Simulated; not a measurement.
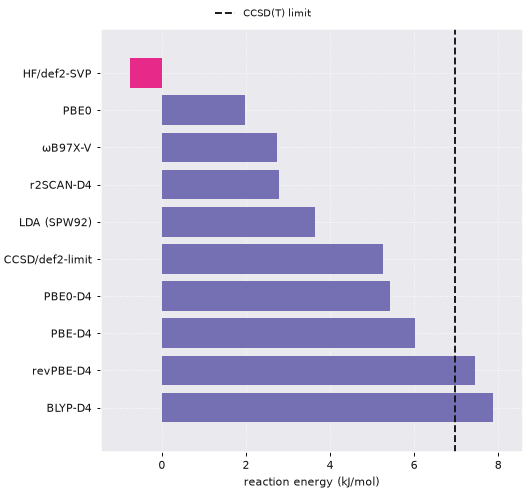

Electronic reaction energy of SiHSeCl₃ (Cl[Si](Cl)(Cl)[SeH]) + SiHF₃ (F[SiH](F)F) → SiHSeF₃ (F[Si](F)(F)[SeH]) + SiHCl₃ (Cl[SiH](Cl)Cl) (SMILES in brackets) at several levels (functionals in def2-TZVPP unless a basis is named), isolated molecules at PBE0-D4 triple-zeta geometries, minima by their frequencies, no zero-point or thermal terms. The line is frozen-core CCSD(T) at the basis limit (MP2 extrapolated from triple and quadruple zeta, plus CCSD(T) less MP2 in a smaller set). No dispersion term is added to PBE0. The distance of HF/def2-SVP to the limit includes basis error.

**What do zero-point energy and temperature add?**

Zero-point change −0.3 kJ/mol; at 298.15 K and 1 bar the CCSD(T) limit plus thermal terms gives an enthalpy of reaction of 6.3 and a free energy of 5.5 kJ/mol (harmonic PBE0-D4 modes, ideal gas).

**Give the values.**

| level | kJ/mol | less CCSD(T) limit |
| --- | --- | --- |
| HF/def2-SVP | −0.8 | −7.7 |
| PBE0 | 2.0 | −5.0 |
| ωB97X-V | 2.7 | −4.2 |
| r2SCAN-D4 | 2.8 | −4.2 |
| LDA (SPW92) | 3.7 | −3.3 |
| CCSD/def2-limit | 5.3 | −1.7 |
| PBE0-D4 | 5.4 | −1.5 |
| PBE-D4 | 6.0 | −0.9 |
| revPBE-D4 | 7.4 | 0.5 |
| BLYP-D4 | 7.9 | 0.9 |
| CCSD(T) limit | 7.0 | 0.0 |

Known limits of this run: no scalar relativity up to krypton; outer-core shells are correlated without core-valence functions, which makes the correlated values less sure.
